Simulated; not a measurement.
# 1T-HgI2 monolayer in a perpendicular field, part 3 of 3

Wanted: the out-of-plane response of the 1T-HgI2 monolayer. A positive field points along +c.

Plane-wave DFT, PBEsol-D3(BJ), built-in PAW (the session's first sound run).

So far. Step 7 (Atoms held, field -0.2 V/Å): The dipole is -0.0947 e·Å, and the gap 1.290 eV. Step 8 (Single point, field 0.35 V/Å): The dipole is 0.166 e·Å, and the gap 1.287 eV.

**9. Response, atoms held**

This step: plane-wave DFT, PBEsol-D3(BJ), built-in PAW; response to a field along the normal, atoms held.

The dipoles give the slope, and the difference of two potentials shows where the field is screened.

This step gave:

```yaml
equivalent_conductor_thickness_p_eps_0ae: 5.641 Å
distance_between_the_outer_atoms: 3.487 Å
```

The dipole of the cell by applied field:

| applied field (V/Å) | dipole of the cell (e·Å) |
| --- | --- |
| -0.200 | -0.0947 |
| -0.100 | -0.0474 |
| 0.000 | -7.6e-7 |
| 0.100 | 0.0474 |
| 0.200 | 0.0947 |
| 0.350 | 0.166 |

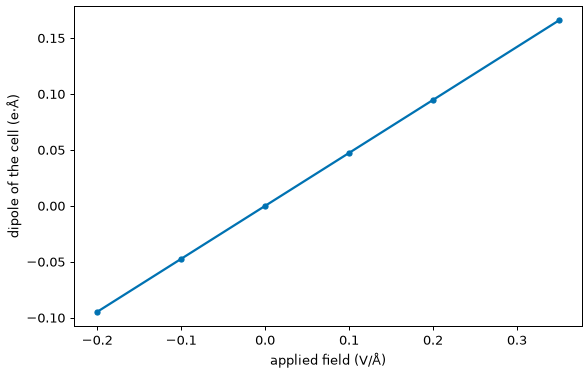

Dipole of the cell against applied field.

Local field over the applied field, running mean. From the potentials at -0.1 and 0.1 V/Å; running mean over 2.5 Å. Local field over applied field against z:

| z (Å) | local field over applied field |
| --- | --- |
| 5 | 0.995 |
| 6 | 0.959 |
| 7 | 0.776 |
| 8 | 0.438 |
| 9 | 0.150 |
| 10 | 0.0838 |
| 11 | 0.0840 |
| 12 | 0.0961 |
| 13 | 0.276 |
| 14 | 0.619 |
| 15 | 0.897 |
| 16 | 0.986 |
| 17 | 0.999 |

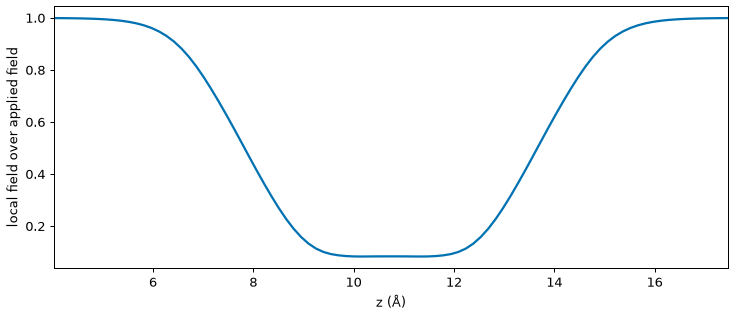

Local field over applied field against z.

Electrons, planar mean, per unit field. Induced electron density against z:

| z (Å) | induced electron density (e/Å³ per V/Å) |
| --- | --- |
| 5 | 2.0e-5 |
| 6 | 1.9e-4 |
| 7 | 0.00138 |
| 8 | 0.00328 |
| 9 | 8.2e-4 |
| 10 | -7.0e-4 |
| 11 | 5.6e-4 |
| 12 | -2.5e-5 |
| 13 | -0.00155 |
| 14 | -0.00275 |
| 15 | -5.3e-4 |
| 16 | -6.1e-5 |
| 17 | -5.8e-6 |

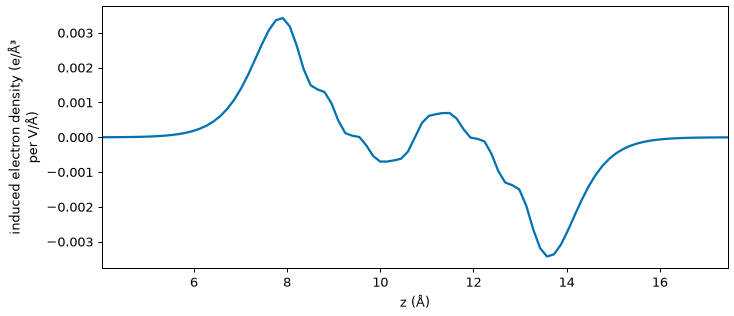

Induced electron density, plotted against z.

The smaller of the gaps on the path and on the k-mesh, counted as 0 under 0.03 eV. Table of gap by applied field:

| applied field (V/Å) | gap (eV) |
| --- | --- |
| -0.200 | 1.29 |
| -0.100 | 1.29 |
| 0.000 | 1.29 |
| 0.100 | 1.29 |
| 0.200 | 1.29 |
| 0.350 | 1.29 |

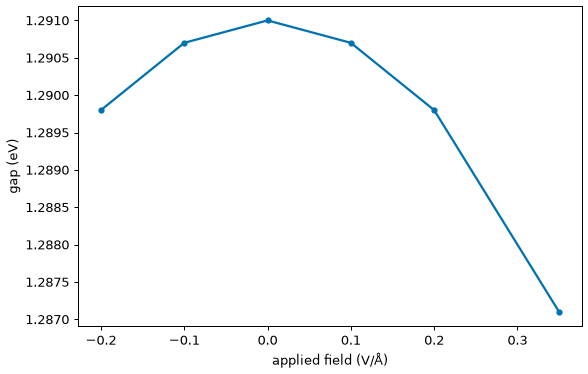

Gap against applied field.

By hand: between -0.1 and 0.1 V/Å the dipole changes by 0.09470 e·Å, a slope of 0.4735 e·Å²/V. A perfect conductor of thickness t has p = ε₀AEt, so t = 180.95 × 0.4735 / 15.188 = 5.64 Å (e/ε₀ = 180.95 V·Å, A in Å²).

The induced dipole is that of a conductor 5.64 Å thick.

**10. With spin-orbit coupling, k-mesh 12×12×1**

This step: plane-wave DFT, PBE, fully relativistic PAW with spin-orbit coupling.

Heavy atoms split their bands by spin-orbit coupling, so this run uses fully relativistic files and two-component states.

File input.yaml:

```yaml
crystal:
  lattice:
    - [4.1878384585, 0.0, 0.0]
    - [-2.0939192293, 3.626774492, 0.0]
    - [0.0, 0.0, 21.4867655785]
  atoms:
    - { symbol: I, position: [0.6666666667, 0.3333333333, 0.4188624838] }
    - { symbol: Hg, position: [0.0, 0.0, 0.5] }
    - { symbol: I, position: [0.3333333333, 0.6666666667, 0.5811375162] }
kpoints:
  mp_grid: { grid: [12, 12, 1] }
  band_path: { path: [[0, 0, 0], [0.12, 0, 0]], npoints: 24 }
hamiltonian:
  xc: pbe
  pseudopotentials: { kind: paw_fr }
magnetization:
  noncollinear: true
  spin_orbit: true
scf:
  occupations: { method: fermi_dirac, width: 0.05 }
  convergence: { dr2_threshold: 1.0e-09 }
efield:
  axis: 3
  dipole_correction: true
  ramp_position: 0.97
  ramp_width: 0.06
  amplitude: 0
output:
  write_potential: true
  write_density: true
  volumetric_format: npy
```

On the command line:

```console
> dft run input.yaml --threads 4 --pin off --max-ram 6144MiB --backend cpu --events-out ev --progress --plain --runs-dir out
```

Numbers of over 12 decimals in the logs are rounded to 6 here.

The program printed:

```text
[...]
non-collinear run that drives no moment, with spin-orbit: no starting moment large enough to seed its density (crystal.atoms[].spin), no starting occupations that ask for one, no magnetisation constraint and no magnetic field, so the semilocal B_xc is pinned to zero
Crystal: 3 atoms, lattice volume = 326.348 Å³
Basis set: ecut = 420 eV, 6281 PW (Γ)
Bands: 66, of which v1, the nominal top of the filled ones, is band 54 counted from 1 (53 counted from 0)
Symmetry: 6 space group operations + 6 with time reversal
k-points: 19 of 144 (time reversal used)
Projection manifold: j_resolved (fully-relativistic pseudo-atomic orbitals)
[...]
SCF iter   1: F=—  HF=-28886.926739 eV  |F-HF|=—  |Δ(HF+E_count)|=         —  Δρ=1.25e-2  dr2=1.18e0  dr2_m=0.00e0 (ungated)  ethr=2.44e-3  |M|=0.00e0 ∫|m|=0.00e0 μB  |m|>n=0.0e0 m-floor=0.0e0 τ_xc=0.0e0  β_m=0.30  p=0.000 e·Å  D=6.71e-15 V/Å  ΔV_dip=-0.00 eV  dr2_dipole=2.46e-10  V_vac-E_F(+/−)=4.81/4.81 eV  ⟨swp⟩=3.2  Hψ=8901  notcnv=0
[...]
spin=Noncollinear: Resta preconditioning applied to the charge; magnetization (m_x, m_y, m_z) channels mix plain (no charge-response kernel on spin).
SCF iter   2: F=—  HF=-28886.660234 eV  |F-HF|=—  |Δ(HF+E_count)|=   2.67e-1  Δρ=6.93e-3  dr2=2.30e-1  dr2_m=0.00e0 (ungated)  ethr=2.19e-3  |M|=0.00e0 ∫|m|=0.00e0 μB  |m|>n=0.0e0 m-floor=0.0e0 τ_xc=0.0e0  β_m=0.42  p=0.000 e·Å  D=2.55e-6 V/Å  ΔV_dip=-0.00 eV  dr2_dipole=5.43e-10  V_vac-E_F(+/−)=5.05/5.05 eV  ⟨swp⟩=3.6  Hψ=2051  notcnv=0  defer=10
[...]
SCF iter  10: F=-28886.604399 eV  HF=-28886.604399 eV  |F-HF|=6.44e-10  |Δ(HF+E_count)|=  1.82e-11  Δρ=4.57e-7  dr2=6.30e-10  dr2_m=0.00e0 (ungated)  ethr=1.85e-12  |M|=0.00e0 ∫|m|=0.00e0 μB  |m|>n=0.0e0 m-floor=0.0e0 τ_xc=0.0e0  p=-0.000 e·Å  D=-1.04e-7 V/Å  ΔV_dip=0.00 eV  dr2_dipole=2.86e-12  V_vac-E_F(+/−)=5.03/5.03 eV  ⟨swp⟩=12.4  Hψ=6342  notcnv=0
SCF 1 converged in 10 iterations: F = -28886.604399 eV  dr2 = 6.30e-10
[...]
SCF converged after 10 iterations
Magnetization: |M| = 0.0000 μB,  M = (+0.0000, +0.0000, +0.0000) μB
Absolute magnetization: 0.0000 μB (∫|m|)
  site 0: m = (+0.0000, +0.0000, +0.0000) μB, |m| = 0.0000 μB  (R = 1.23 Å)
  site 1: m = (+0.0000, +0.0000, +0.0000) μB, |m| = 0.0000 μB  (R = 1.23 Å)
  site 2: m = (+0.0000, +0.0000, +0.0000) μB, |m| = 0.0000 μB  (R = 1.23 Å)
Free energy (F): -28886.604399 eV
[...]
Internal energy: -28886.604398 eV  (E = F + TS)
E sigma→0 (E₀):  -28886.604398 eV
Entropy (-TS):   -0.000001 eV (-0.000 meV/atom)
Fermi energy:    -0.808178 eV
Dipole field:    D = -0.000002 V/Å  (p = -0.000003 e·Å, saw-weighted, corrected)
Work function:   Φ+ = 5.0318 eV   Φ− = 5.0318 eV
[...]
--- Band table (eV; the first three rows and the last of 19) ---
  k-point 0: bands = [... 50 lower, -1.8802, -1.8802, -1.3068, -1.3068, 0.3703, 0.3703, 2.5262, 2.5262, ... 8 higher]
  k-point 1: bands = [... 50 lower, -1.9042, -1.9042, -1.4780, -1.4780, 0.5538, 0.5538, 2.8075, 2.8075, ... 8 higher]
  k-point 2: bands = [... 50 lower, -2.2148, -2.2148, -1.6553, -1.6553, 0.7489, 0.7489, 3.0882, 3.0882, ... 8 higher]
  k-point 18: bands = [... 50 lower, -2.4409, -2.4409, -2.2946, -2.2946, 0.3071, 0.3071, 3.8547, 3.8547, ... 8 higher]
```

Run time: 71 s. Hardware: 4 threads of Arm Neoverse V2, shared host; peak memory 2 GiB; 4.7 min of CPU time.

Numbers from this step:

- dipole along the normal: -3.40e-6 e·Å
- gap along the path: 1.677 eV
- smallest direct gap along the path: 1.677 eV
- gap, the smaller of path and mesh: 1.059 eV

Electronic bands along the path, in eV, zero at the Fermi level of the run, which the smearing sets inside the gap:

```
point  band 51  band 52  band 53  band 54  band 55  band 56  band 57  band 58
    Γ    -1.07    -1.07    -0.50    -0.50     1.18     1.18     3.33     3.33
  end    -1.20    -1.20    -0.77    -0.77     1.48     1.48     3.80     3.80
```

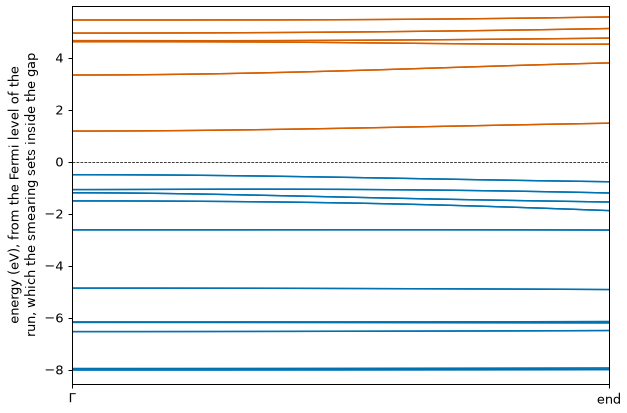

Electronic bands along the path; lines of filled and empty bands in two colours.

The gap is 1.06 eV. The band edges sampled here don't span that gap, so no ionisation energy or affinity is read off.

**11. With spin-orbit coupling, k-mesh 12×12×1, field 0.2 V/Å**

The same in a field along the normal.

input.yaml: that of step 10 with these lines changed.

```diff
@@ -26,3 +26,3 @@
   ramp_width: 0.06
-  amplitude: 0
+  amplitude: 0.2
 output:
```

The program printed:

```text
[...]
Crystal: 3 atoms, lattice volume = 326.348 Å³
Basis set: ecut = 420 eV, 6281 PW (Γ)
Bands: 66, of which v1, the nominal top of the filled ones, is band 54 counted from 1 (53 counted from 0)
Symmetry: 6 space group operations + 6 with time reversal
k-points: 19 of 144 (time reversal used)
[...]
k-point 1: bands = [... 50 lower, -1.9101, -1.9030, -1.4802, -1.4773, 0.5472, 0.5536, 2.7859, 2.8149, ... 8 higher]
  k-point 2: bands = [... 50 lower, -2.2198, -2.2138, -1.6588, -1.6539, 0.7431, 0.7495, 3.0405, 3.0620, ... 8 higher]
  k-point 18: bands = [... 50 lower, -2.4613, -2.4239, -2.3042, -2.2883, 0.3026, 0.3074, 3.8403, 3.8600, ... 8 higher]
[key lines of the parts left out:]
SCF converged after 10 iterations
Magnetization: |M| = 0.0000 μB,  M = (+0.0000, +0.0000, +0.0000) μB
Free energy (F): -28886.613906 eV
Fermi energy:    -0.809621 eV
Dipole field:    D = 0.052723 V/Å  (p = 0.095087 e·Å, saw-weighted, corrected)
```

Elapsed: 73 s, on 4 threads; peak memory 2 GiB; 4.8 min of CPU time.

This step gave:

* dipole along the normal: 0.09509 e·Å
* gap along the path: 1.674 eV
* smallest direct gap along the path: 1.674 eV
* gap, the smaller of path and mesh: 1.057 eV

The dipole is 0.0951 e·Å, and the gap 1.057 eV.

**12. A changed input**

This step: plane-wave DFT, PBEsol-D3(BJ), built-in PAW, but for the change named below.

A run with a changed input: it repeats the earlier run at 0.1 V/Å with kpoints.mp_grid.grid from [18, 18, 1] to [12, 12, 1] and hamiltonian.xc from pbesol to rpbe.

input.yaml, the sections that differ from step 11:

```yaml
kpoints:
  mp_grid: { grid: [12, 12, 1] }
  band_path:
    path: [[0, 0, 0], [0.5, 0, 0], [0.33333333, 0.33333333, 0], [0, 0, 0]]
    npoints: 16
hamiltonian:
  xc: rpbe
  dispersion: d3bj
scf:
  occupations: { method: fermi_dirac, width: 0.05 }
  convergence: { dr2_threshold: 1.0e-10 }
efield:
  axis: 3
  dipole_correction: true
  ramp_position: 0.97
  ramp_width: 0.06
  amplitude: 0.1
# crystal, output: as in step 11
# magnetization: removed
```

The program printed:

```text
[...]
Crystal: 3 atoms, lattice volume = 326.348 Å³
Basis set: ecut = 420 eV, 6281 PW (Γ)
Bands: 33, of which v1, the nominal top of the filled ones, is band 27 counted from 1 (26 counted from 0)
Symmetry: 6 space group operations
k-points: 19 of 144 (time reversal used)
[...]
SCF iter  12: F=-28876.468907 eV  HF=-28876.468907 eV  |F-HF|=4.37e-11  |Δ(HF+E_count)|=  1.89e-10  Δρ=6.98e-8  dr2=2.83e-11  ethr=1.00e-12  p=0.047 e·Å  D=2.62e-2 V/Å  ΔV_dip=-0.56 eV  dr2_dipole=1.42e-12  V_vac-E_F(+/−)=5.76/4.37 eV  ⟨swp⟩=11.9  Hψ=2138  notcnv=0
SCF 1 converged in 12 iterations: F = -28876.468907 eV  dr2 = 2.83e-11
[...]
SCF converged after 12 iterations
Free energy (F): -28876.468907 eV
[...]
Internal energy: -28876.468907 eV  (E = F + TS)
E sigma→0 (E₀):  -28876.468907 eV
Entropy (-TS):   -0.000000 eV (-0.000 meV/atom)
Fermi energy:    -0.865465 eV
Dipole field:    D = 0.026234 V/Å  (p = 0.047313 e·Å, saw-weighted, corrected)
Work function:   not extracted (applied field tilts the vacuum); planar V_es + V_field profile in the machine report
[...]
--- Band table (eV; the first three rows and the last of 19) ---
  k-point 0: bands = [... 23 lower, -2.2058, -2.2058, -1.5790, -1.5790, 0.4503, 2.8737, 3.5157, 4.0109, ... 2 higher]
  k-point 1: bands = [... 23 lower, -2.4880, -2.2761, -1.8326, -1.6080, 0.6296, 3.1688, 3.5454, 3.9817, ... 2 higher]
  k-point 2: bands = [... 23 lower, -2.8195, -2.4705, -2.3443, -1.6723, 0.8240, 3.3526, 3.8333, 4.1158, ... 2 higher]
  k-point 18: bands = [... 23 lower, -4.1378, -4.0385, -2.3400, -2.3272, 0.3880, 4.2512, 4.2630, 5.7618, ... 2 higher]
```

Run time: 13 s. Hardware: 4 threads; peak memory 0.65 GiB.

```
                               quantity  this run  earlier run  difference
          dipole along the normal (e·Å)   0.04731      0.04735     -3.7e-5
                gap along the path (eV)     1.399        1.291        0.11
smallest direct gap along the path (eV)     1.664        1.563        0.10
```

What moves beyond 0.01 in its unit (for the dipole 0.5 % and 5e-5 e·Å): gap along the path (+0.109 eV) and smallest direct gap along the path (+0.1 eV).

The change shows in the results, which are not taken further.

**13. The same run with other settings**

Another changed input: it repeats the earlier run at 0.1 V/Å with scf.initial_density.chi_scale to 0.0, hamiltonian.pseudopotentials to kind: paw_fr and magnetization to noncollinear: true, spin_orbit: true.

input.yaml: that of step 12 with these lines changed.

```diff
@@ -10,3 +10,3 @@
 kpoints:
-  mp_grid: { grid: [12, 12, 1] }
+  mp_grid: { grid: [18, 18, 1] }
   band_path:
@@ -15,4 +15,5 @@
 hamiltonian:
-  xc: rpbe
+  xc: pbesol
   dispersion: d3bj
+  pseudopotentials: { kind: paw_fr }
 scf:
@@ -20,2 +21,3 @@
   convergence: { dr2_threshold: 1.0e-10 }
+  initial_density: { chi_scale: 0.0 }
 efield:
@@ -30 +32,4 @@
   volumetric_format: npy
+magnetization:
+  noncollinear: true
+  spin_orbit: true
```

The program printed:

```text
[...]
Crystal: 3 atoms, lattice volume = 326.348 Å³
Basis set: ecut = 420 eV, 6281 PW (Γ)
Bands: 66, of which v1, the nominal top of the filled ones, is band 54 counted from 1 (53 counted from 0)
Symmetry: 6 space group operations + 6 with time reversal
k-points: 37 of 324 (time reversal used)
Projection manifold: j_resolved (fully-relativistic pseudo-atomic orbitals)
[...]
SCF iter  11: F=-28579.735791 eV  HF=-28579.735791 eV  |F-HF|=7.28e-12  |Δ(HF+E_count)|=  2.33e-10  Δρ=1.29e-7  dr2=7.27e-11  dr2_m=0.00e0 (ungated)  ethr=1.00e-12  |M|=0.00e0 ∫|m|=0.00e0 μB  |m|>n=0.0e0 m-floor=0.0e0 τ_xc=0.0e0  p=0.048 e·Å  D=2.63e-2 V/Å  ΔV_dip=-0.57 eV  dr2_dipole=1.60e-12  V_vac-E_F(+/−)=5.74/4.36 eV  ⟨swp⟩=16.4  Hψ=11396  notcnv=0
SCF 1 converged in 11 iterations: F = -28579.735791 eV  dr2 = 7.27e-11
[...]
SCF converged after 11 iterations
Magnetization: |M| = 0.0000 μB,  M = (+0.0000, +0.0000, +0.0000) μB
Absolute magnetization: 0.0000 μB (∫|m|)
  site 0: m = (+0.0000, +0.0000, +0.0000) μB, |m| = 0.0000 μB  (R = 1.23 Å)
  site 1: m = (+0.0000, +0.0000, +0.0000) μB, |m| = 0.0000 μB  (R = 1.23 Å)
  site 2: m = (+0.0000, +0.0000, +0.0000) μB, |m| = 0.0000 μB  (R = 1.23 Å)
Free energy (F): -28579.735791 eV
[...]
Internal energy: -28579.735790 eV  (E = F + TS)
E sigma→0 (E₀):  -28579.735790 eV
Entropy (-TS):   -0.000001 eV (-0.000 meV/atom)
Fermi energy:    -0.886563 eV
Dipole field:    D = 0.026341 V/Å  (p = 0.047507 e·Å, saw-weighted, corrected)
Work function:   not extracted (applied field tilts the vacuum); planar V_es + V_field profile in the machine report
[...]
--- Band table (eV; the first three rows and the last of 37) ---
  k-point 0: bands = [... 50 lower, -1.9381, -1.9381, -1.3588, -1.3588, 0.2720, 0.2720, 2.3429, 2.3429, ... 8 higher]
  k-point 1: bands = [... 50 lower, -1.9297, -1.9278, -1.4488, -1.4483, 0.3654, 0.3678, 2.4832, 2.4893, ... 8 higher]
  k-point 2: bands = [... 50 lower, -2.0429, -2.0385, -1.6150, -1.6127, 0.5531, 0.5566, 2.7852, 2.7986, ... 8 higher]
  k-point 36: bands = [... 50 lower, -2.5150, -2.4967, -2.3629, -2.3551, 0.2176, 0.2200, 3.7345, 3.7441, ... 8 higher]
```

Wall time 2.2 min (4 threads); peak memory 2.6 GiB; 8.8 min of CPU time.

This step gave:

| Item | Value |
| --- | --- |
| dipole along the normal | 0.04751 e·Å |
| gap along the path | 1.013 eV |
| smallest direct gap along the path | 1.444 eV |
| gap, the smaller of path and mesh | 1.013 eV |

Electronic bands along the path, in eV, zero at the Fermi level of the run, which the smearing sets inside the gap:

| point | band 51 | band 52 | band 53 | band 54 | band 55 | band 56 | band 57 | band 58 |
| --- | --- | --- | --- | --- | --- | --- | --- | --- |
| Γ | -1.05 | -1.05 | -0.47 | -0.47 | 1.16 | 1.16 | 3.23 | 3.23 |
| M | -1.58 | -1.58 | -0.90 | -0.90 | 0.54 | 0.54 | 3.77 | 3.77 |
| K | -1.63 | -1.61 | -1.48 | -1.47 | 1.10 | 1.11 | 4.62 | 4.63 |
| Γ | -1.05 | -1.05 | -0.47 | -0.47 | 1.16 | 1.16 | 3.23 | 3.23 |

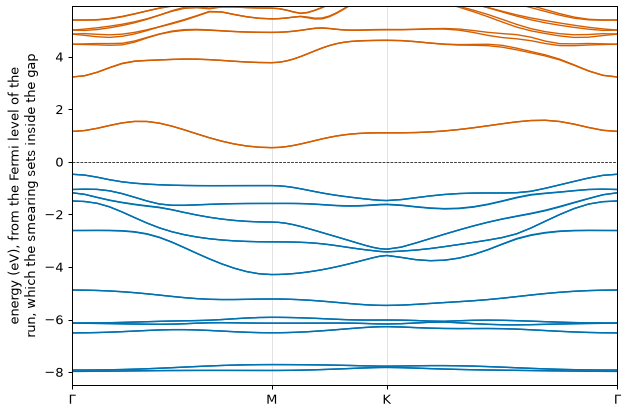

Electronic bands along the path; lines of filled and empty bands in two colours.

```
                               quantity  this run  earlier run  difference
          dipole along the normal (e·Å)   0.04751      0.04735      1.6e-4
                gap along the path (eV)     1.013        1.291       -0.28
smallest direct gap along the path (eV)     1.444        1.563       -0.12
```

What moves beyond 0.01 in its unit (for the dipole 0.5 % and 5e-5 e·Å): gap along the path (-0.277 eV) and smallest direct gap along the path (-0.119 eV).

**14. What came out**

| Item | Value |
| --- | --- |
| gap without field | 1.29 eV |
| ionisation energy, upper face | 5.91 eV |
| electron affinity, upper face | 4.62 eV |
| equivalent conductor thickness, atoms held | 5.64 Å |

**Reading.** The induced dipole equals that of a perfect conductor 5.64 Å thick, while the outer atoms lie 3.49 Å apart; an out-of-plane ε follows only once a thickness t is chosen, by 1 − 1/ε = 5.64 Å / t. The gap stays within 0.01 eV of 1.29 eV over the fields run, up to 0.35 V/Å in size. Semilocal functionals give gaps that are too small, and excitons are not included. Spin-orbit coupling enters in a check alone. With this functional, D3(BJ) tends to leave the relaxed cell short of measured lattice constants, by some per cent.

[Logs are printed without paths, hosts, clocks, repeated set-up lines and the standing remarks that a program may print on its own settings, such as how far it seeks lower states.]

[Hosts, paths, dates, database ids (printed as entryN), source tags and the programs' standing remarks are cut or masked in the printed files.]

[Maps of the electrostatic potential energy from the program leave out the sawtooth potential of an applied field or a dipole correction, so their vacuum need not be flat; planar profiles and work functions include it.]
